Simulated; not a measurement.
# Filling a hard-walled sphere of radius 2.14 bohr*, with a point charge of +2 at the centre, 37 to 43 electrons, part 2 of 2

a radial solver, non-relativistic spin-polarised Kohn-Sham, PBEsol, spherically averaged shells.

## Step 7: 42 electrons

Candidate: add 1g up. Settings of this run:

```ini
kind = hard wall
xc = PBESOL
radius = 2.14  # bohr
z = 2  # e
electrons = 42
background = 0  # e
configuration = 1s2 1p6 1d10 2s2 1f14 1g(up 8, down 0)
```

The program writes no log. Results of the run, from its result record (rounded, main fields):

```text
{
  "status": "converged",
  "energy_total [hartree]": 639.172841,
  "energy_kinetic [hartree]": 209.0319,
  "energy_external [hartree]": -62.25565,
  "energy_hartree [hartree]": 530.622,
  "energy_xc [hartree]": -38.22541,
  "energy_background [hartree]": 0.0,
  "orbitals [level, occupation, hartree, mean radius in bohr]": [
    ["1s up", 1, 24.9571, 1.32875],
    ["1p up", 3, 25.6596, 1.47755],
    ["1d up", 5, 26.6795, 1.53836],
    ["2s up", 1, 27.4015, 0.83752],
    ["1f up", 7, 28.0431, 1.5832],
    ["1g up", 8, 29.7299, 1.61936],
    ["1s down", 1, 25.0506, 1.30977],
    ["1p down", 3, 25.7757, 1.47158],
    ["1d down", 5, 26.8053, 1.53507],
    ["2s down", 1, 27.4393, 0.850379],
    ["1f down", 7, 28.1757, 1.58119]
  ],
  "r2_mean [bohr^2]": 2.407301,
  "mag [bohr magneton]": 8,
  "err": 1.3e-09
}
```

Candidate: add 1g down. Changed: configuration = 1s2 1p6 1d10 2s2 1f14 1g(up 7, down 1).

Result:

```text
{
  "status": "converged",
  "energy_total [hartree]": 639.292819,
  "energy_kinetic [hartree]": 209.034,
  "energy_external [hartree]": -62.25423,
  "energy_hartree [hartree]": 530.6177,
  "energy_xc [hartree]": -38.10456,
  "energy_background [hartree]": 0.0,
  "orbitals [level, occupation, hartree, mean radius in bohr]": [
    ["1s up", 1, 24.9676, 1.32668],
    ["1p up", 3, 25.6725, 1.47692],
    ["1d up", 5, 26.6934, 1.53802],
    ["2s up", 1, 27.4051, 0.838907],
    ["1f up", 7, 28.0577, 1.583],
    ["1g up", 7, 29.7451, 1.61924],
    ["1s down", 1, 25.0375, 1.31253],
    ["1p down", 3, 25.7593, 1.47248],
    ["1d down", 5, 26.7874, 1.53558],
    ["2s down", 1, 27.4333, 0.8485],
    ["1f down", 7, 28.1568, 1.58151],
    ["1g down", 1, 29.8477, 1.61829]
  ],
  "r2_mean [bohr^2]": 2.407348,
  "mag [bohr magneton]": 6,
  "err": 1.1e-09
}
```

Candidate: add 2p up. Changed: configuration = 1s2 1p6 1d10 2s2 1f14 2p(up 1, down 0) 1g(up 7, down 0).

Result:

```text
{
  "status": "converged",
  "energy_total [hartree]": 639.803818,
  "energy_kinetic [hartree]": 208.3619,
  "energy_external [hartree]": -62.92903,
  "energy_hartree [hartree]": 532.4047,
  "energy_xc [hartree]": -38.03367,
  "energy_background [hartree]": 0.0,
  "orbitals [level, occupation, hartree, mean radius in bohr]": [
    ["1s up", 1, 25.0272, 1.35068],
    ["1p up", 3, 25.7048, 1.4827],
    ["1d up", 5, 26.7163, 1.54128],
    ["2s up", 1, 27.5906, 0.832796],
    ["1f up", 7, 28.0741, 1.58513],
    ["2p up", 1, 30.4313, 1.07929],
    ["1g up", 7, 29.7564, 1.62071],
    ["1s down", 1, 25.1393, 1.34589],
    ["1p down", 3, 25.8222, 1.48063],
    ["1d down", 5, 26.8369, 1.53957],
    ["2s down", 1, 27.6835, 0.830575],
    ["1f down", 7, 28.1981, 1.58377]
  ],
  "r2_mean [bohr^2]": 2.386251,
  "mag [bohr magneton]": 8,
  "err": 9.3e-10
}
```

Candidate: move 1g up to 1g down: the same state as a run above.

| candidate | configuration | above the lowest (hartree*) |
| --- | --- | --- |
| add 1g up | 1s2 1p6 1d10 2s2 1f14 1g(up 8, down 0) | lowest |
| add 1g down | 1s2 1p6 1d10 2s2 1f14 1g(up 7, down 1) | 0.120 |
| add 2p up | 1s2 1p6 1d10 2s2 1f14 2p(up 1, down 0) 1g(up 7, down 0) | 0.631 |
| move 1g up to 1g down | 1s2 1p6 1d10 2s2 1f14 1g(up 7, down 1) | 0.120 |

The series goes on from 1s2 1p6 1d10 2s2 1f14 1g(up 8, down 0).

From the same record, its empty bound levels (hartree) and its density (bohr, e/bohr³):

```text
empty: [["2p up", 30.321], ["2d up", 32.806], ["3s up", 32.335], ["1h up", 31.724], ["2p down", 30.368], ["1g down", 29.867], ["2d down", 32.866], ["3s down", 32.392], ["1h down", 31.865]]
r: [0.06206, 0.1685, 0.275, 0.3814, 0.4879, 0.5943, 0.7008, 0.8072, 0.9137, 1.02, 1.127, 1.233, 1.339, 1.446, 1.552, 1.659, 1.765, 1.872, 1.978, 2.085]
n: [4.93, 3.231, 2.132, 1.423, 0.9696, 0.6944, 0.5512, 0.5156, 0.5751, 0.7242, 0.9558, 1.244, 1.549, 1.805, 1.918, 1.81, 1.452, 0.9072, 0.3701, 0.04379]
```

## Step 8: 43 electrons

Candidate: add 1g up. Settings of this run:

```ini
kind = hard wall
xc = PBESOL
radius = 2.14  # bohr
z = 2  # e
electrons = 43
background = 0  # e
configuration = 1s2 1p6 1d10 2s2 1f14 1g(up 9, down 0)
```

The program writes no log. Results of the run, from its result record (rounded, main fields):

```text
{
  "status": "converged",
  "energy_total [hartree]": 669.178602,
  "energy_kinetic [hartree]": 217.1042,
  "energy_external [hartree]": -63.433,
  "energy_hartree [hartree]": 554.9936,
  "energy_xc [hartree]": -39.48626,
  "energy_background [hartree]": 0.0,
  "orbitals [level, occupation, hartree, mean radius in bohr]": [
    ["1s up", 1, 25.5287, 1.33488],
    ["1p up", 3, 26.2241, 1.48055],
    ["1d up", 5, 27.2393, 1.54054],
    ["2s up", 1, 27.9812, 0.834178],
    ["1f up", 7, 28.5987, 1.5849],
    ["1g up", 9, 30.2816, 1.62075],
    ["1s down", 1, 25.6331, 1.31412],
    ["1p down", 3, 26.353, 1.47404],
    ["1d down", 5, 27.3788, 1.53696],
    ["2s down", 1, 28.0225, 0.848214],
    ["1f down", 7, 28.7455, 1.58272]
  ],
  "r2_mean [bohr^2]": 2.418777,
  "mag [bohr magneton]": 9,
  "err": 1.4e-09
}
```

Candidate: add 1g down. Changed: configuration = 1s2 1p6 1d10 2s2 1f14 1g(up 8, down 1).

Result:

```text
{
  "status": "converged",
  "energy_total [hartree]": 669.313474,
  "energy_kinetic [hartree]": 217.1064,
  "energy_external [hartree]": -63.43148,
  "energy_hartree [hartree]": 554.989,
  "energy_xc [hartree]": -39.35043,
  "energy_background [hartree]": 0.0,
  "orbitals [level, occupation, hartree, mean radius in bohr]": [
    ["1s up", 1, 25.539, 1.3329],
    ["1p up", 3, 26.2367, 1.47995],
    ["1d up", 5, 27.2528, 1.54022],
    ["2s up", 1, 27.9846, 0.835498],
    ["1f up", 7, 28.6129, 1.58472],
    ["1g up", 8, 30.2963, 1.62063],
    ["1s down", 1, 25.62, 1.31685],
    ["1p down", 3, 26.3366, 1.47493],
    ["1d down", 5, 27.3609, 1.53746],
    ["2s down", 1, 28.0165, 0.84635],
    ["1f down", 7, 28.7266, 1.58304],
    ["1g down", 1, 30.414, 1.61957]
  ],
  "r2_mean [bohr^2]": 2.418826,
  "mag [bohr magneton]": 7,
  "err": 1.2e-09
}
```

Candidate: add 2p up. Changed: configuration = 1s2 1p6 1d10 2s2 1f14 2p(up 1, down 0) 1g(up 8, down 0).

Result:

```text
{
  "status": "converged",
  "energy_total [hartree]": 669.835867,
  "energy_kinetic [hartree]": 216.4363,
  "energy_external [hartree]": -64.10671,
  "energy_hartree [hartree]": 556.7899,
  "energy_xc [hartree]": -39.2836,
  "energy_background [hartree]": 0.0,
  "orbitals [level, occupation, hartree, mean radius in bohr]": [
    ["1s up", 1, 25.5978, 1.35648],
    ["1p up", 3, 26.2688, 1.48566],
    ["1d up", 5, 27.2758, 1.54344],
    ["2s up", 1, 28.1711, 0.829819],
    ["1f up", 7, 28.6294, 1.58682],
    ["2p up", 1, 31.0091, 1.07873],
    ["1g up", 8, 30.3077, 1.6221],
    ["1s down", 1, 25.7211, 1.34998],
    ["1p down", 3, 26.3993, 1.48303],
    ["1d down", 5, 27.4103, 1.54143],
    ["2s down", 1, 28.2676, 0.82866],
    ["1f down", 7, 28.7678, 1.5853]
  ],
  "r2_mean [bohr^2]": 2.398131,
  "mag [bohr magneton]": 9,
  "err": 1e-09
}
```

Candidate: move 1g up to 1g down: the same state as a run above.

| candidate | configuration | above the lowest (hartree*) |
| --- | --- | --- |
| add 1g up | 1s2 1p6 1d10 2s2 1f14 1g(up 9, down 0) | lowest |
| add 1g down | 1s2 1p6 1d10 2s2 1f14 1g(up 8, down 1) | 0.135 |
| add 2p up | 1s2 1p6 1d10 2s2 1f14 2p(up 1, down 0) 1g(up 8, down 0) | 0.657 |
| move 1g up to 1g down | 1s2 1p6 1d10 2s2 1f14 1g(up 8, down 1) | 0.135 |

Lowest: 1s2 1p6 1d10 2s2 1f14 1g(up 9, down 0).

## Step 9: Trends over these counts

| N | configuration | unpaired | chemical potential (hartree*) | addition energy (hartree*) | rms radius (bohr*) |
| --- | --- | --- | --- | --- | --- |
| 37 | 1s2 1p6 1d10 2s2 1f14 1g(up 3, down 0) | 3 | 26.70 | 0.551 | 1.53 |
| 38 | 1s2 1p6 1d10 2s2 1f14 1g(up 4, down 0) | 4 | 27.25 | 0.551 | 1.54 |
| 39 | 1s2 1p6 1d10 2s2 1f14 1g(up 5, down 0) | 5 | 27.80 | 0.551 | 1.54 |
| 40 | 1s2 1p6 1d10 2s2 1f14 1g(up 6, down 0) | 6 | 28.35 | 0.552 | 1.54 |
| 41 | 1s2 1p6 1d10 2s2 1f14 1g(up 7, down 0) | 7 | 28.90 | 0.552 | 1.55 |
| 42 | 1s2 1p6 1d10 2s2 1f14 1g(up 8, down 0) | 8 | 29.45 | 0.552 | 1.55 |
| 43 | 1s2 1p6 1d10 2s2 1f14 1g(up 9, down 0) | 9 | 30.01 | - | 1.56 |

Chemical potential E(N) - E(N-1); addition energy E(N+1) + E(N-1) - 2E(N).

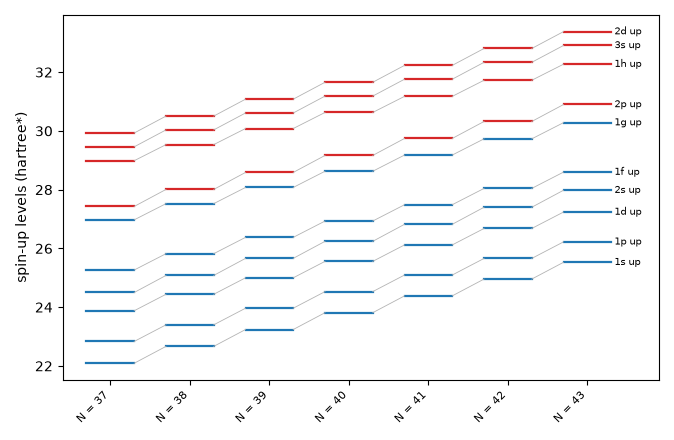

Spin-up levels of the kept configurations; wholly or partly filled blue, empty red.

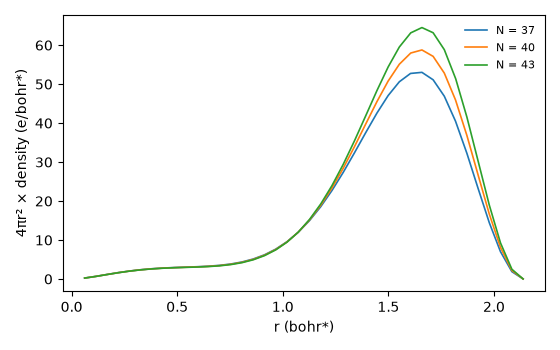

Radial distributions of the electrons.

## Step 10: Summary of results

What follows sums up all 2 parts.

```
               quantity                                   value
     closed shells at N                      none in this range
most unpaired electrons                             9 at N = 43
configuration at N = 43  1s2 1p6 1d10 2s2 1f14 1g(up 9, down 0)
```

In words: No closed-shell configuration falls in this range. Among the lowest states kept at each count, up to 9 electrons are unpaired (N = 43), since exchange favours parallel spins. The model keeps every shell spherical, so real clusters and dots, which can deform, may order levels otherwise.
